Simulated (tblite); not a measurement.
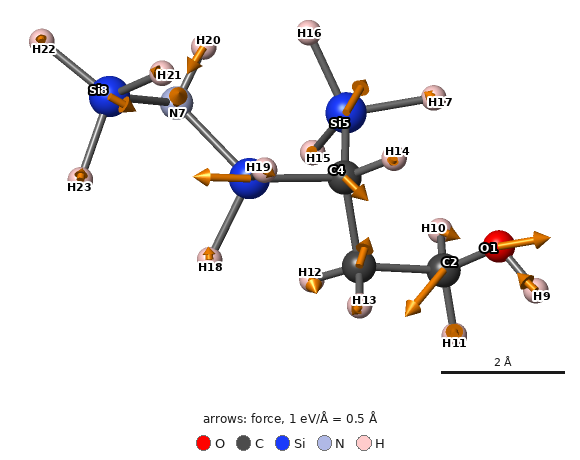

Starting geometry of C3H15NOSi3 with the computed forces as orange arrows. Style: ball-and-stick. Shown from a free direction.

Level of theory: GFN2-xTB geometry optimisation, gas phase in tblite. 

**What follows when this structure is relaxed?**

It isn't relaxed: the largest force vector, on a C atom, is 2.25 eV/Å. The final displacements have little in common with the starting forces (cosine between the two patterns 0.16). The atom that moves furthest after the best rigid fit is an H atom (1.30 Å). Largest moves by element: H 1.30 Å, N 0.81 Å, Si 0.55 Å, O 0.44 Å, C 0.40 Å. Some distances before and after: N–Si 1.810 → 1.729 Å, C–Si 1.828 → 1.901 Å, N–Si 1.770 → 1.726 Å, H–N 1.037 → 1.006 Å. Bond angles that change, for instance: Si–N–Si 105.5° → 128.1°, O–C–H 115.3° → 105.4°, H–C–H 115.6° → 107.1°. Among other motions, groups turn about C–O by about 60°, C–Si by about 50°. The energy falls by 25.9 kcal/mol in 233 geometry steps.

Cost: the GFN2-xTB geometry optimisation behind this (23 atoms in its input) took 4.2 s of wall time on one thread of Arm Neoverse N1, with a peak memory of 0.18 GiB. The host was shared, so the time is rough.
